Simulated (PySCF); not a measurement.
## CH$_{7}$FN$_{2}$SSi: one change and its effect

System: CH$_{7}$FN$_{2}$SSi.
Method of run 1: TDDFT PBE0/def2-SVP, vertical, gas phase, core orbitals frozen in the response (PySCF 2.14.0).

The geometry comes from this level: PBE0-D3(BJ)/def2-SVP. Text and figures count atoms from 1; the logs count them from 0 in places.

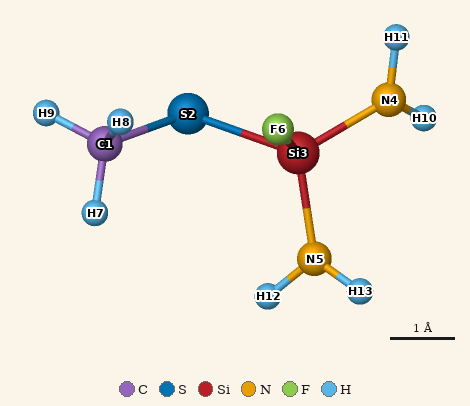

Fig. 1: The structure as given in the input (ball-and-stick view, seen on its broad side; atoms are numbered from 1 in the order of the input). Bond lengths as drawn: C–H 1.10 Å, C–S 1.83 Å, F–Si 1.63 Å, H–N 1.01 Å, N–Si 1.70 Å and S–Si 2.13 Å.

### Input file, run 1
```
{"job": {"kind": "uv", "xc": "PBE0", "basis": "def2-SVP"}, "charge": 0, "multiplicity": 1}
C      2.194298    -0.827512    -0.015176
S      0.517275    -1.462573    -0.357834
Si    -0.669802     0.166276     0.344384
N     -2.245675    -0.254842     0.833658
N     -0.769374     1.360091    -0.866537
F      0.092444     0.688734     1.691053
H      2.486649    -0.050410    -0.735139
H      2.252349    -0.426485     1.004687
H      2.882200    -1.677406    -0.112786
H     -2.986260    -0.329328     0.147858
H     -2.412189    -0.832061     1.648827
H     -0.126747     1.367399    -1.647380
H     -1.212794     2.257091    -0.707775
```

The first line tells a small driver script what to run in PySCF; the rest is the geometry in Å.

Launched with:
```bash
OMP_NUM_THREADS=1 python <driver script> task.json out
```

Hardware: 1 CPU thread, shared host.

### Output (run 1)
```
coarse grid: 11888 points
cycle   1  E = -938.3789190909  dE =  4.660e-01  |g| = 7.121e-01  |ddm| = 3.572e+00
cycle   2  E = -938.3210568267  dE =  5.786e-02  |g| = 9.276e-01  |ddm| = 1.316e+00
cycle   3  E = -938.4775786189  dE = -1.565e-01  |g| = 7.320e-02  |ddm| = 7.508e-01
cycle   4  E = -938.4786449952  dE = -1.066e-03  |g| = 2.578e-02  |ddm| = 1.052e-01
cycle   5  E = -938.4787694268  dE = -1.244e-04  |g| = 8.382e-03  |ddm| = 2.695e-02
cycle   6  E = -938.4787849899  dE = -1.556e-05  |g| = 1.361e-03  |ddm| = 9.691e-03
cycle   7  E = -938.4787854321  dE = -4.422e-07  |g| = 4.062e-04  |ddm| = 2.106e-03
final grid: 106072 points
cycle   8  E = -938.5715241953  dE = -1.574e-05  |g| = 8.857e-03  |ddm| = 2.152e-02
cycle   9  E = -938.5715107272  dE =  1.347e-05  |g| = 1.167e-02  |ddm| = 1.776e-02
cycle  10  E = -938.5715428868  dE = -3.216e-05  |g| = 3.911e-04  |ddm| = 1.019e-02
cycle  11  E = -938.5715429188  dE = -3.203e-08  |g| = 1.547e-04  |ddm| = 5.088e-04
cycle  12  E = -938.5715429228  dE = -4.011e-09  |g| = 5.391e-05  |ddm| = 1.667e-04
cycle  13  E = -938.5715429234  dE = -6.037e-10  |g| = 1.014e-05  |ddm| = 5.762e-05
converged SCF energy = -938.5715429234

Static polarisability (au): isotropic 57.630, principal 47.102 53.713 72.075

Singlet excitations
state   eV       nm        f      main configurations
  1   6.1507    201.6   0.00015   H->L 0.95
  2   6.9122    179.4   0.00932   H->L+1 0.94
  3   7.3976    167.6   0.03549   H-1->L 0.68, H-1->L+1 0.13
  4   7.5091    165.1   0.03584   H-1->L+1 0.68, H-2->L+1 0.12
  5   7.6880    161.3   0.02554   H-2->L+1 0.27, H-1->L 0.19, H->L+2 0.18
  6   7.7396    160.2   0.03049   H->L+2 0.62, H-2->L+1 0.18
  7   7.8662    157.6   0.04399   H-2->L 0.70, H-2->L+1 0.24
  8   8.1768    151.6   0.00790   H->L+3 0.81
  9   8.2949    149.5   0.03345   H-3->L 0.56, H-1->L+2 0.20
 10   8.3256    148.9   0.01445   H-1->L+2 0.50, H-3->L 0.17, H->L+4 0.13

Triplet excitations (Tamm-Dancoff, eV): 5.5613 6.6161 6.8214 6.9755
```

The input of run 2 differs as follows (lines with − go, lines with + come):
```diff
-"basis": "def2-SVP"
+"basis": "aug-cc-pVDZ"
```

Predict how the results change.

The total energy of run 2 is 279.3 kcal/mol lower, which measures the change of settings and not a stability. The HOMO goes from −6.65 to −6.86 eV. The LUMO goes from 1.11 to −0.34 eV. The dipole moment goes from 1.63 to 1.42 D. The lowest excitation goes from 6.15 to 5.50 eV. The strongest computed line goes from 7.87 to 6.31 eV (the strongest in each run, whichever transition that is). Diffuse functions give room to the loosely bound empty orbitals, which lowers the LUMO. The SCF takes 14 iterations against 13. The basis functions go from 127 to 209.

### Output (run 2)
```
coarse grid: 11888 points
cycle   1  E = -938.9066980258  dE =  5.285e-01  |g| = 6.952e-01  |ddm| = 7.021e+00
cycle   2  E = -938.8365870031  dE =  7.011e-02  |g| = 9.481e-01  |ddm| = 2.305e+00
cycle   3  E = -939.0028950108  dE = -1.663e-01  |g| = 7.612e-02  |ddm| = 1.215e+00
cycle   4  E = -939.0040850688  dE = -1.190e-03  |g| = 2.743e-02  |ddm| = 1.848e-01
cycle   5  E = -939.0042403468  dE = -1.553e-04  |g| = 8.435e-03  |ddm| = 4.866e-02
cycle   6  E = -939.0042555494  dE = -1.520e-05  |g| = 1.922e-03  |ddm| = 1.617e-02
cycle   7  E = -939.0042564649  dE = -9.155e-07  |g| = 4.892e-04  |ddm| = 4.289e-03
final grid: 106072 points
cycle   8  E = -939.0166904100  dE = -1.888e-05  |g| = 9.309e-03  |ddm| = 8.568e-02
cycle   9  E = -939.0166723395  dE =  1.807e-05  |g| = 1.281e-02  |ddm| = 3.439e-02
cycle  10  E = -939.0167112087  dE = -3.887e-05  |g| = 4.553e-04  |ddm| = 1.939e-02
cycle  11  E = -939.0167112539  dE = -4.520e-08  |g| = 1.838e-04  |ddm| = 1.032e-03
cycle  12  E = -939.0167112593  dE = -5.387e-09  |g| = 7.538e-05  |ddm| = 3.240e-04
cycle  13  E = -939.0167112607  dE = -1.348e-09  |g| = 1.111e-05  |ddm| = 1.266e-04
cycle  14  E = -939.0167112607  dE = -2.501e-11  |g| = 4.406e-06  |ddm| = 2.139e-05
converged SCF energy = -939.0167112607

Static polarisability (au): isotropic 76.435, principal 66.479 72.435 90.390

Singlet excitations
state   eV       nm        f      main configurations
  1   5.5041    225.3   0.00601   H->L 0.57, H->L+1 0.35
  2   5.6730    218.6   0.01569   H->L+1 0.49, H->L 0.40
  3   6.3119    196.4   0.04834   H-1->L 0.79
  4   6.3330    195.8   0.02812   H->L+2 0.73
  5   6.4968    190.8   0.04439   H-2->L 0.67, H->L+2 0.12, H-1->L+1 0.11
  6   6.5819    188.4   0.01266   H->L+3 0.70
  7   6.7704    183.1   0.00714   H-1->L+1 0.63, H-2->L 0.12, H-1->L 0.11
  8   6.8123    182.0   0.00878   H->L+4 0.66
  9   6.9684    177.9   0.01246   H->L+5 0.71, H->L+3 0.12
 10   7.0876    174.9   0.00825   H-2->L+1 0.83

Triplet excitations (Tamm-Dancoff, eV): 5.1674 5.4984 6.0375 6.1182
```

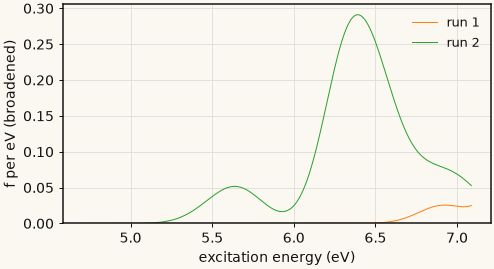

Fig. 2: Absorption of the two runs from their computed states, each broadened by a Gaussian of 0.35 eV full width; the range ends where the shorter list of states ends.

### The two runs side by side

| quantity | run 1 | run 2 |
| --- | --- | --- |
| outcome | converged | converged |
| total energy (hartree) | −938.571543 | −939.016711 |
| HOMO (eV) | −6.65 | −6.86 |
| LUMO (eV) | 1.11 | −0.34 |
| dipole moment (D) | 1.63 | 1.42 |
| lowest excitation (eV) | 6.15 | 5.50 |
| SCF iterations | 13 | 14 |
| strongest computed line (eV) | 7.87 | 6.31 |
| basis functions | 127 | 209 |
| wall time (shared host) | 23 s | 52 s |

Hardware for the timed runs behind this: one thread of Arm Neoverse N1. The machines were shared with other jobs.
